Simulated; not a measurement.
**CH5FGeO2: density, localisation and related maps**

```xyz
10

O     0.2939    1.7542    0.9051
Ge    0.7196   -0.5330    0.5390
O    -1.0875   -0.4733    1.1301
C     0.2143   -0.1936   -1.4222
F     0.3508   -1.4652   -2.0323
H    -0.5788    1.3461    1.1729
H     0.7033    2.0358    1.7490
H    -1.1645   -0.8904    2.0113
H    -0.8393    0.1473   -1.5289
H     0.8871    0.5283   -1.9368
```

Method: RKS BLYP/def2-SVP.

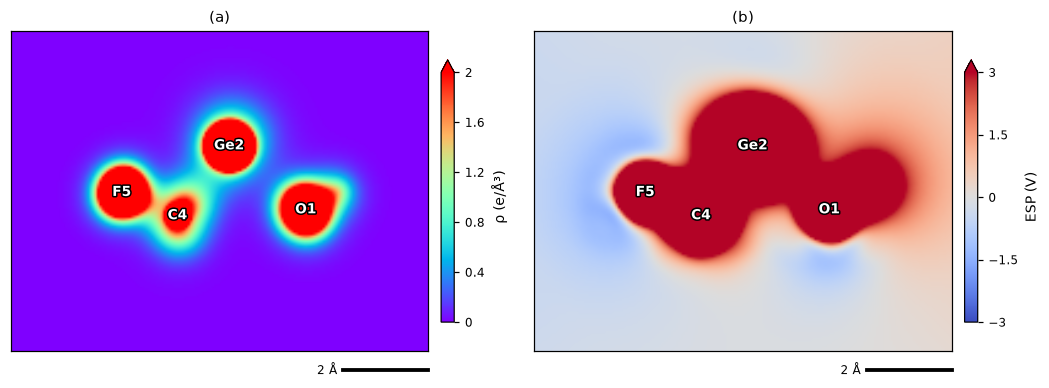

Figure 1. (a) electron density; (b) molecular electrostatic potential on the plane of atoms Ge2, C4 and F5.

Question: Read the bonding off the picture.

Answer: The plane passes through O, Ge, C and F nuclei.
C–F (1.42 Å): ρ at the midpoint is about 1.9 e/Å³, with its minimum of 1.5 e/Å³ about 0.5 Å from C.
C–Ge (2.05 Å): ρ is about 0.78 e/Å³ halfway.
In this plane, outside the dense part of the molecule, the potential is most negative (−1.4 V) near F5.

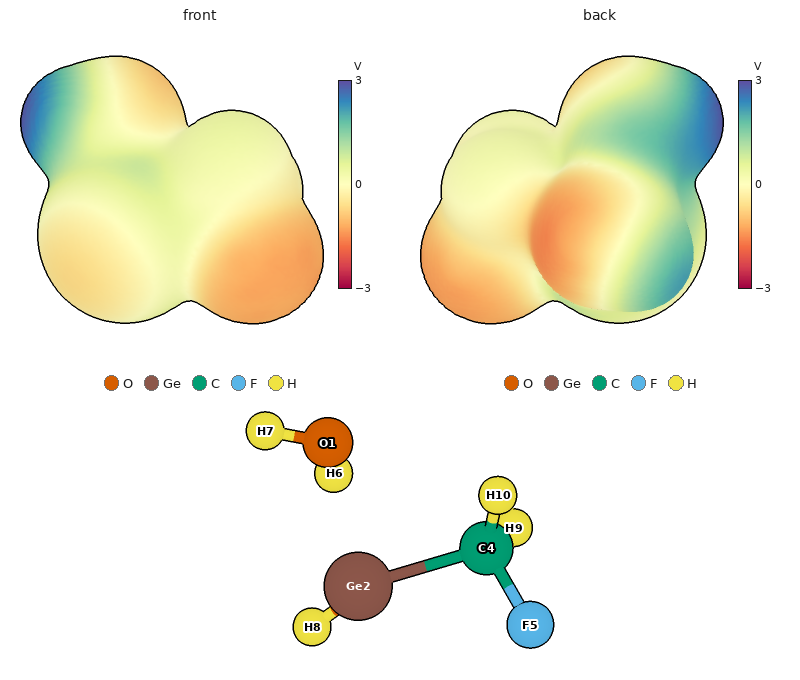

Figure 2. The electrostatic potential painted on the density surface at 0.002 e/bohr³, seen from the front and from behind; red is negative and blue positive. The bare structure is drawn below in the same view.

Question: Describe the electrostatic potential map.

Answer: The most negative region (about −1.5 V) lies over O3, the most positive (about +2.9 V) over H7. O3 is a likely acceptor of a hydrogen bond.

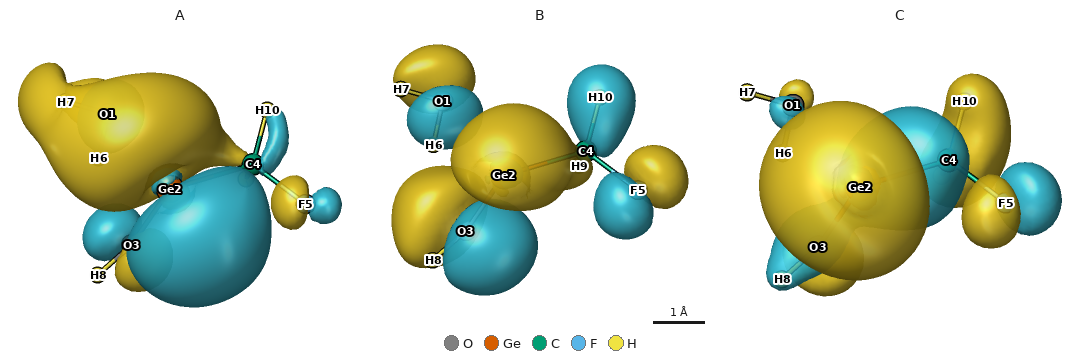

Figure 3. Three frontier orbitals at ±0.08 Å⁻³ᐟ² (yellow and cyan are the two phases), in no order.

Question: Order the three orbitals by energy and name them.

Answer: B is the HOMO−1 (−6.70 eV). Its weight (Hirshfeld) is mainly on O3 (about 45 %), Ge2 (about 15 %), O1 (about 15 %) and F5 (about 10 %); largely a combination of lone pairs on O3, O1 and F5. C is the HOMO (−4.87 eV). By Hirshfeld shares it lies mainly on Ge2 (about 50 %), C4 (about 25 %), F5 (about 10 %) and O3 (about 10 %). A is the LUMO (−1.64 eV). By Hirshfeld shares it lies mainly on Ge2 (about 65 %), O1 (about 10 %) and O3 (about 5 %).

Question: What is the HOMO–LUMO gap?

Answer: 3.23 eV between the orbital energies.

Timing: the BLYP/def2-SVP relaxation behind this (10 atoms in its input) needed 40 s of wall time on 2 threads of Arm Neoverse V1, with a peak memory of 0.16 GiB. Launch command: `dft run input.yaml --threads 2 --pin off --max-ram 3072MiB --backend cpu --events-out ev --progress --plain --runs-dir out`. The host was shared with other jobs. The program was a development build.
